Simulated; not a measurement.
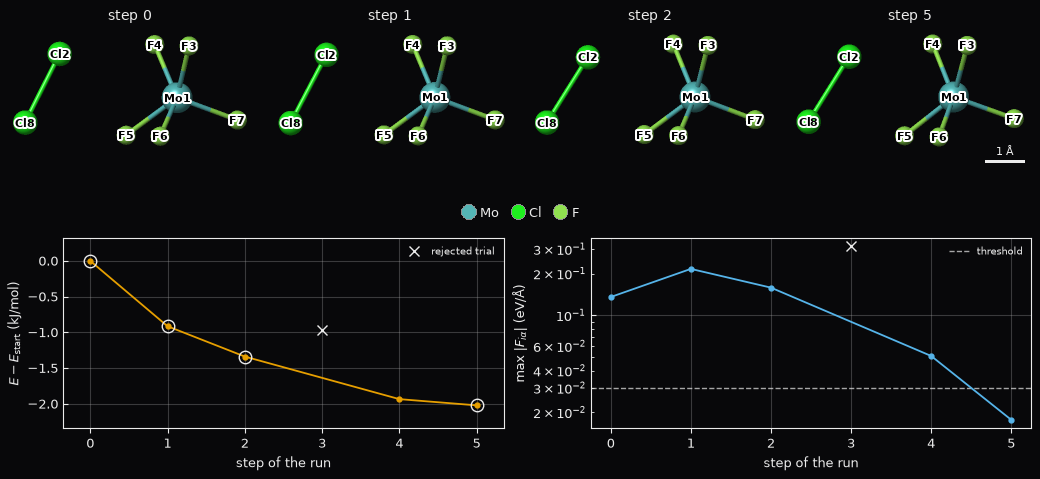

Frames of a relaxation of MoCl₂F₅ (multiplicity 2), marked on the history of the run. The picture is a ball-and-stick view, seen at a tilt.

The run was meant to prepare an end point of a later path (reaction) calculation, from a guessed geometry; whether the relaxed structure still is that end point isn't judged here.

All numbers below come from an electronic-structure code, UKS PBE/def2-SVP.

Input file:
```yaml
crystal:
  periodic: [false, false, false]
  atoms:
    - { symbol: Mo, position_ang: [0.002469, 0.00209, -0.303808] }
    - { symbol: Cl, position_ang: [0.610116, 0.613251, 3.097131] }
    - { symbol: F, position_ang: [1.844007, 0.085544, -0.037288] }
    - { symbol: F, position_ang: [0.08932, 1.841596, -0.028259] }
    - { symbol: F, position_ang: [-1.646441, 0.123601, 0.552651] }
    - { symbol: F, position_ang: [0.125706, -1.641296, 0.561694] }
    - { symbol: F, position_ang: [-0.308324, -0.306546, -2.053197] }
    - { symbol: Cl, position_ang: [-0.716853, -0.71824, 3.901076] }
magnetization:
  spin_polarized: true
  initial_magnetization: 1
basis:
  gaussian: { orbitals: def2-SVP }
hamiltonian:
  xc: pbe
relax:
  f_tol: 0.03
  max_steps: 50
output:
  orbitals: {}
```

Command:
```bash
dft run input.yaml --threads 4 --pin off --max-ram 5120MiB --backend cpu --events-out ev --progress --plain --runs-dir out
```

> What happens along the run?

Over 4 accepted moves (5 points after the start) the energy falls by 2.02 kJ/mol. The largest force component goes from 0.14 to 0.018 eV/Å. The line search rejected the trial step at point 3 of the run, counted from 0. Cl2 moves most after the best rigid fit: 0.28 Å. Largest moves by element: Cl 0.28 Å, F 0.10 Å, Mo 0.10 Å. Among the contacts that change: Mo1–Cl2 3.508 → 3.135 Å, Cl2–Cl8 2.045 → 2.055 Å, Mo1–F3 1.863 → 1.867 Å. Bond angles that change, for instance: F4–Mo1–F6 143.2° → 146.8°, F3–Mo1–F5 143.8° → 147.2°. The run took 25 s on 4 threads of Intel(R) Xeon(R) Platinum 8488C (Sapphire Rapids), with other jobs on the host, peak memory 0.42 GiB. From step 0 to 1: Cl2 moves most (0.19 Å), energy −0.91 kJ/mol. From step 1 to 2: Cl8 moves most (0.11 Å), energy −0.42 kJ/mol. From step 2 to 5: Cl8 moves most (0.05 Å), energy −0.68 kJ/mol.

| step | E − E(0), kJ/mol | largest force component, eV/Å | note |
| --- | --- | --- | --- |
| 0 | 0.00 | 0.1358 |  |
| 1 | -0.91 | 0.2165 |  |
| 2 | -1.34 | 0.1586 |  |
| 3 | -0.97 | 0.3144 | rejected |
| 4 | -1.93 | 0.0510 |  |
| 5 | -2.02 | 0.0177 |  |

Limits of the set-up: the start holds two separate molecules, 3.4 Å apart at their closest, whose relative position is a soft coordinate and is computed without a dispersion correction.
